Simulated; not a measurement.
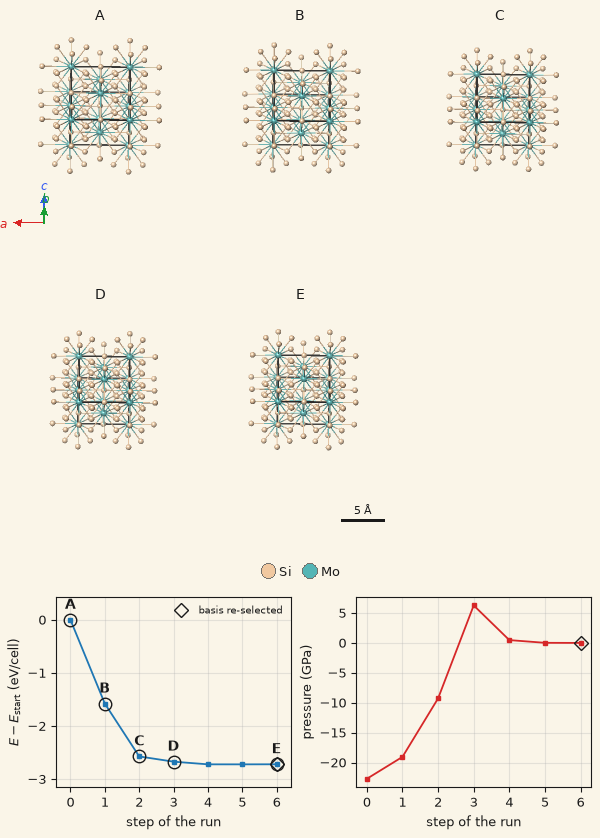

Frames of a relaxation of crystalline Si₃Mo (a generated structure, set up in Fm-3m) (coarse preliminary run), marked on the history of the run. The picture is a ball-and-stick view of the conventional cell (4 times the calculation's cell), seen from a free direction. Lengths and directions refer to the drawn axes.

These are results of DFT PBE, scalar-relativistic, plane waves, PAW, not measurements.

Input file:
```yaml
crystal:
  lattice:
    - [0.0, 3.48662921, 3.48662921]
    - [3.48662921, 0.0, 3.48662921]
    - [3.48662921, 3.48662921, 0.0]
  atoms:
    - { symbol: Si, position: [0.25, 0.25, 0.25] }
    - { symbol: Si, position: [0.5, 0.5, 0.5] }
    - { symbol: Si, position: [0.75, 0.75, 0.75] }
    - { symbol: Mo, position: [0.0, 0.0, 0.0] }
basis:
  ecutwfc: 420
kpoints:
  mp_grid: { grid: [4, 4, 4] }
hamiltonian:
  xc: pbe
scf:
  occupations: { method: gaussian, width: 0.1 }
  lower_state_search: "off"
output:
  forces: true
  stress: true
  eigenvalues: true
relax:
  adjacent_minimum: "off"
  f_tol: 0.04
  max_steps: 70
  cell: { stress_tol: 0.4 }
```

Launched with:
```bash
dft run input.yaml --threads 1 --pin off --max-ram 2560MiB --backend cpu --events-out ev --progress --plain --runs-dir out
```

What happens along the run?

The atoms keep their places relative to the cell (all moves are under 0.005 Å). The volume changes by −32.2 %, with a = b = c 6.973 → 6.125 Å (−12.2 %). Some distances before and after: Si1–Si3 3.487 → 3.063 Å, Si2–Mo4 3.487 → 3.063 Å, Si1–Mo4 3.020 → 2.652 Å, Si1–Si2 3.020 → 2.652 Å. The space group stays Fm-3m (No. 225). The energy falls by 2.720 eV per cell of the calculation in 5 accepted moves (6 points after the start). All forces vanish by symmetry, so only the cell relaxes. Pressure: −22.71 GPa at the start and 0.00 GPa at the end. At 1 point the geometry stayed and the basis and grid were re-selected for the new cell (energy shift of 1.5 meV per cell of the calculation at most each time). Cost: 7.6 s on 1 thread of Intel(R) Xeon(R) Processor @ 2.70GHz, with other jobs on the host, peak memory 0.36 GiB. Energy changes below include the shifts from bases selected anew. From step 0 to 1: volume −13.9 %, energy −1.578 eV per cell of the calculation. From step 1 to 2: volume −14.6 %, energy −0.994 eV per cell of the calculation. From step 2 to 3: volume −12.1 %, energy −98.7 meV per cell of the calculation. From step 3 to 6: volume +4.9 %, energy −49.0 meV per cell of the calculation.

```
step  E − E(0), meV/atom  pressure, GPa  volume, Å³/atom                      note
   0                0.00         -22.71           21.193                          
   1             -394.44         -19.05           18.242                          
   2             -643.01          -9.28           15.579                          
   3             -667.68           6.27           13.691                          
   4             -680.22           0.47           14.309                          
   5             -680.29           0.02           14.362                          
   6             -679.93           0.00           14.362  same geometry, new basis
```
